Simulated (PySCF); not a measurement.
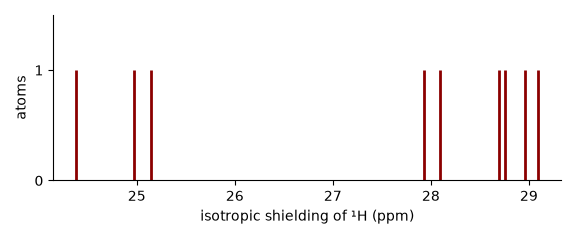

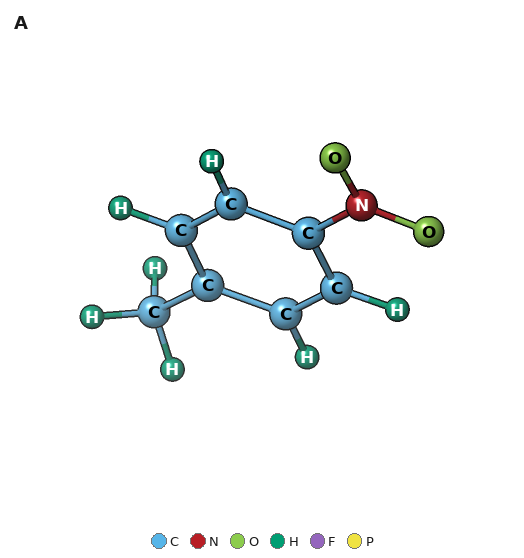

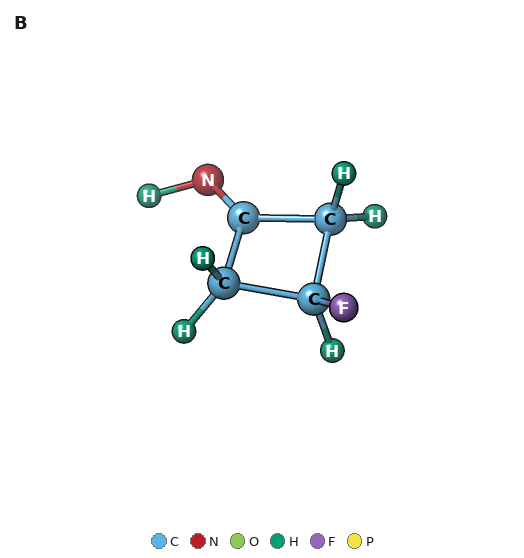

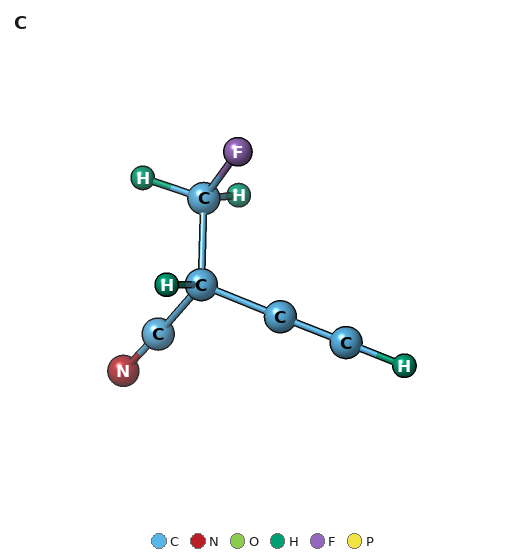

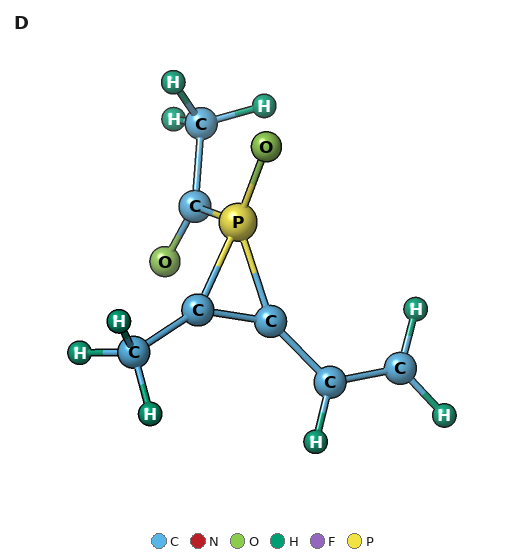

The sticks are computed shieldings of one of the molecules, for one fixed geometry (PBE0-D3(BJ)/def2-SVP) without averaging over rotations. Low shielding means a high chemical shift. Method: GIAO PBE0/pcSseg-1 NMR shielding, non-relativistic, IEF-PCM tetrahydrofuran (PySCF 2.14.0).

Match the spectrum to a structure.

D, `C=CC1=C(C)[P@]1(=O)C(C)=O`. Its 9 H atoms give lines at 24.38, 24.98, 25.15, 27.93, 28.09, 28.70, 28.76, 28.96, 29.09 ppm.

Cost: 4 timed runs behind this (PBE0/pcSseg-1 NMR shielding; inputs of 11 to 19 atoms) needed 8.4 to 46 s of wall time each, on one thread of Arm Neoverse V1 or Arm Neoverse V2. The hosts were shared with other jobs.
